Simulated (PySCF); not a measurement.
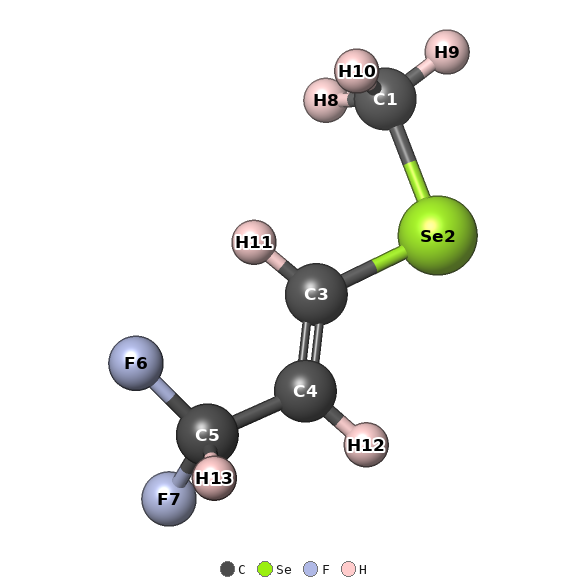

The geometry was computed by an optimisation with GFN2-xTB. No frequency run is at hand to confirm it as a minimum. Properties computed with B3LYP/pcJ-1 (pcSseg-1 on Se) indirect spin-spin coupling, non-relativistic, gas phase (PySCF 2.14.0). Isotopes: 13C, 19F, 1H.

Give the spin–spin coupling constants of these pairs, with the number of bonds between them: C5/F7, C5/F6, C4/F7, C4/F6, F6/H13, F6/F7, F7/H13, C3/F6, C3/F7, F6/H12, F7/H12.

```csv
pair,bonds apart,J (Hz)
"C5, F7",1,−299.0
"C5, F6",1,−297.2
"C4, F7",2,17.7
"C4, F6",2,17.3
"F6, H13",2,62.9
"F6, F7",2,263.0
"F7, H13",2,63.4
"C3, F6",3,10.0
"C3, F7",3,9.6
"F6, H12",3,20.4
"F7, H12",3,3.3
```

Density functionals are unreliable for couplings to fluorine, so those rows may be far off.

The geometry is semi-empirical. Around Se such bond lengths and angles can be off by a tenth of an ångström or more and by several degrees, and values that hang on the shape move with them.

Cost: the PySCF run behind this (13 atoms in its input) needed 77 s on one thread of Arm Neoverse V1, with a peak memory of 1.2 GiB. The host was shared, so the time is rough.
